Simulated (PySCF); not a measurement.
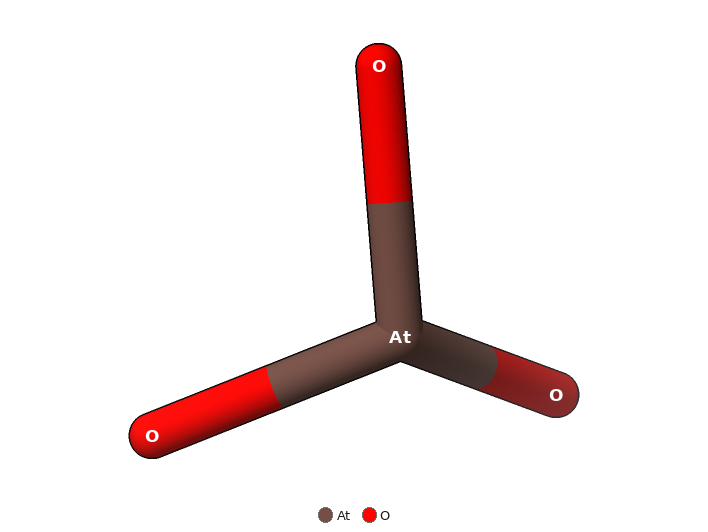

Charge −1, singlet. The geometry was computed by an optimisation with PBE0/def2-SVPD with core potentials. Level of theory: RKS-based PBE0, At def2-SVPD with ECP60, O def2-SVPD; scalar-relativistic core potentials; density fitting (PySCF 2.14.0).

Computed properties:

The species is AtO₃⁻.
- HOMO energy (Kohn–Sham orbital): −2.67 eV
- mean static polarisability: 66.5 bohr³
- ideal-gas entropy at 298 K (rigid rotor, harmonic): 305.0 J/(mol K)
- harmonic zero-point energy: 16.6 kJ/mol

Time and hardware: the PySCF run behind this (4 atoms in its input) took 18 s of wall time on 4 threads (processor not recorded).
